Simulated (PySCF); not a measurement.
C₃H₅F₂: geometry relaxation

The run: geometry relaxation of C₃H₅F₂, multiplicity 2. Method and program: PBE0-D3(BJ)/def2-SVP geometry optimisation, gas phase (PySCF 2.14.0).

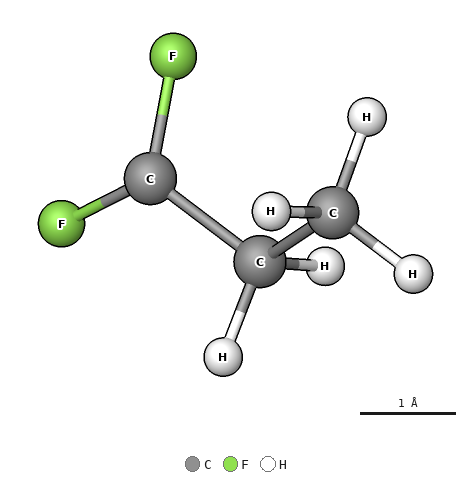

Figure 1. The starting structure (ball-and-stick view, seen at a tilt).

## The input
```
{"job": {"xc": "PBE0", "basis": "def2-SVP", "d3": "d3bj", "grid": 1, "kind": "geom"}, "charge": 0, "multiplicity": 2}
C     -1.296683     0.169982     0.176423
C     -0.013506    -0.645971     0.032150
C      1.188998     0.181968     0.293989
F      2.383177    -0.300352    -0.086898
F      1.315103     0.757449     1.499903
H     -1.369146     0.588148     1.177171
H     -1.311458     0.986020    -0.540905
H     -2.161640    -0.463194     0.000755
H     -0.045724    -1.492602     0.735905
H      0.078825    -1.052030    -0.976773
```

The first line tells a small driver script what to run in PySCF; the rest is the geometry in Å.

Run as:
```bash
OMP_NUM_THREADS=1 python <driver script> task.json out
```

## What the program printed
```
step   0  E = -316.39099536  max force = 0.019369
step   1  E = -316.39103249  max force = 0.019422
step   2  E = -316.39214078  max force = 0.008203
step   3  E = -316.39288412  max force = 0.002500
step   4  E = -316.39292765  max force = 0.000267
step   5  E = -316.39292997  max force = 0.000069
optimisation converged
```

## Trajectory as extended XYZ (Å, eV, eV/Å), 6 frames, from step=0 to step=5
```
10
Properties=species:S:1:pos:R:3:forces:R:3 step=0 energy=-8609.43751
C    -1.2967    0.1700    0.1764    0.5133  -0.3750  -0.0908
C    -0.0135   -0.6460    0.0321   -0.1248   0.4352   0.4221
C     1.1890    0.1820    0.2940    0.9960   0.4293   0.0667
F     2.3832   -0.3004   -0.0869   -0.7507   0.0399   0.2172
F     1.3151    0.7574    1.4999   -0.3005  -0.4537  -0.5140
H    -1.3692    0.5881    1.1772   -0.0723   0.1858   0.3854
H    -1.3115    0.9860   -0.5409   -0.0528   0.3689  -0.2784
H    -2.1616   -0.4632    0.0008   -0.3921  -0.2215  -0.0524
H    -0.0457   -1.4926    0.7359    0.1000  -0.2585   0.0854
H     0.0788   -1.0520   -0.9768    0.0839  -0.1504  -0.2412
10
Properties=species:S:1:pos:R:3:forces:R:3 step=1 energy=-8609.43852
C    -1.2726    0.2001    0.0783   -0.0899   0.0301   0.0502
C     0.0135   -0.5987   -0.0002   -0.0627   0.1487  -0.3135
C     1.2305    0.2014    0.3524   -0.3874  -0.9987   0.6388
F     2.3403   -0.5235    0.2823    0.3010   0.2246  -0.2401
F     1.1343    0.7166    1.5748    0.1792   0.4582   0.0080
H    -1.3940    0.6330    1.0834   -0.0213  -0.0017  -0.0514
H    -1.2811    1.0256   -0.6483   -0.0105   0.0098  -0.0183
H    -2.1433   -0.4418   -0.1192    0.0073   0.0253  -0.0219
H    -0.0295   -1.4516    0.7092    0.1218   0.0889  -0.0549
H     0.1688   -1.0312   -1.0011   -0.0375   0.0147   0.0030
10
Properties=species:S:1:pos:R:3:forces:R:3 step=2 energy=-8609.46868
C    -1.2829    0.2005    0.0787    0.0558   0.0341   0.0643
C    -0.0058   -0.6215    0.0125    0.4062   0.0474   0.3524
C     1.2253    0.1380    0.4043   -0.0869   0.4132  -0.4218
F     2.3901   -0.4828    0.2412   -0.3096  -0.0405   0.1636
F     1.1929    0.7792    1.5726   -0.0315  -0.3235  -0.1486
H    -1.4245    0.6201    1.0855   -0.0072   0.0088  -0.0054
H    -1.2608    1.0378   -0.6347    0.0276  -0.0065  -0.0006
H    -2.1593   -0.4211   -0.1528    0.0254  -0.0168  -0.0138
H    -0.0629   -1.4869    0.7006   -0.1486  -0.1416  -0.0177
H     0.1547   -1.0334   -0.9958    0.0687   0.0256   0.0277
10
Properties=species:S:1:pos:R:3:forces:R:3 step=3 energy=-8609.48890
C    -1.2765    0.2020    0.0826   -0.0195   0.0063  -0.0023
C    -0.0009   -0.6194    0.0161    0.1145   0.0018   0.1286
C     1.2179    0.1529    0.3870   -0.0165   0.1131  -0.0991
F     2.3695   -0.4903    0.2443   -0.0454  -0.0310   0.0249
F     1.1800    0.7649    1.5669   -0.0148  -0.0677  -0.0177
H    -1.4206    0.6244    1.0877    0.0041  -0.0020  -0.0011
H    -1.2517    1.0370   -0.6334    0.0072   0.0006   0.0006
H    -2.1506   -0.4220   -0.1505   -0.0023   0.0056  -0.0090
H    -0.0635   -1.4887    0.7022   -0.0292  -0.0265  -0.0164
H     0.1633   -1.0309   -0.9912    0.0019  -0.0002  -0.0085
10
Properties=species:S:1:pos:R:3:forces:R:3 step=4 energy=-8609.49009
C    -1.2759    0.2037    0.0831   -0.0028  -0.0022  -0.0018
C     0.0007   -0.6179    0.0191   -0.0081   0.0009  -0.0032
C     1.2180    0.1567    0.3825   -0.0099  -0.0112   0.0137
F     2.3638   -0.4970    0.2428    0.0118   0.0002  -0.0072
F     1.1798    0.7563    1.5681    0.0057   0.0052   0.0035
H    -1.4210    0.6263    1.0878   -0.0015   0.0007   0.0025
H    -1.2481    1.0386   -0.6330    0.0044   0.0031   0.0021
H    -2.1505   -0.4187   -0.1527    0.0030   0.0022  -0.0043
H    -0.0631   -1.4889    0.7031    0.0022   0.0056  -0.0030
H     0.1632   -1.0291   -0.9890   -0.0048  -0.0045  -0.0024
10
Properties=species:S:1:pos:R:3:forces:R:3 step=5 energy=-8609.49015
C    -1.2756    0.2053    0.0833   -0.0015   0.0007  -0.0006
C    -0.0003   -0.6182    0.0196   -0.0011   0.0005  -0.0018
C     1.2182    0.1545    0.3833   -0.0034  -0.0028   0.0034
F     2.3638   -0.4990    0.2406    0.0036  -0.0008  -0.0032
F     1.1824    0.7536    1.5692    0.0019  -0.0022   0.0017
H    -1.4215    0.6269    1.0884   -0.0009  -0.0009   0.0009
H    -1.2451    1.0410   -0.6317    0.0025   0.0031   0.0026
H    -2.1507   -0.4155   -0.1548    0.0007   0.0026  -0.0033
H    -0.0654   -1.4896    0.7028    0.0000   0.0023   0.0003
H     0.1613   -1.0291   -0.9889   -0.0017  -0.0025   0.0002
```

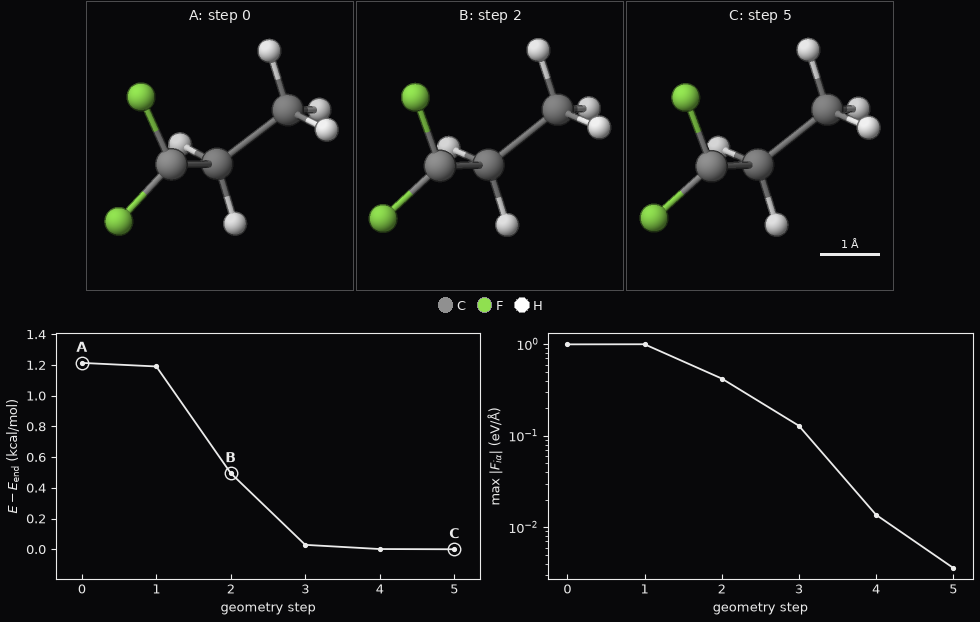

Figure 2. Frames of the relaxation (ball-and-stick view, seen at a tilt) above the curves, on which the letters mark them (steps are counted from 0).

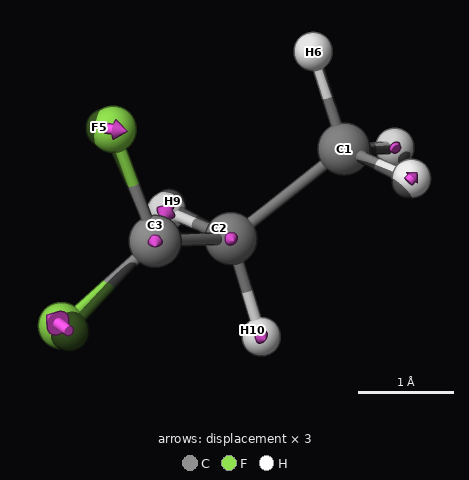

Figure 3. Start (faint) and end (solid) with the displacements as pink arrows, magnified 3 times (ball-and-stick view, seen at a tilt). The two geometries are laid on each other by the best rigid fit. After 5 geometry steps the energy has fallen by 1.21 kcal/mol. The largest force component goes from 1 to 0.0036 eV/Å. The atom that moves furthest after the best rigid fit is F4 (0.16 Å). Largest moves by element: F 0.16 Å, H 0.08 Å, C 0.05 Å. Among the contacts that change: C3–F4 1.343 → 1.327 Å, C1–H6 1.087 → 1.100 Å, C1–C2 1.527 → 1.519 Å, C2–H9 1.101 → 1.109 Å. Among the angles that change: C2–C3–F4 118.1° → 115.1°, C3–C2–H9 109.9° → 107.8°. (Atoms are counted from 1 in the order of the input.)

## Results in brief

- outcome: converged
- total energy: −316.392930 hartree
- ⟨S²⟩: 0.752
- dipole moment: 1.86 D
- point group: C1
- hardware: 1 CPU thread, shared host
- wall time: 26 s
- peak memory: 0.4 GiB

Hardware used: one thread of Arm Neoverse V1. The machine was shared with other jobs.
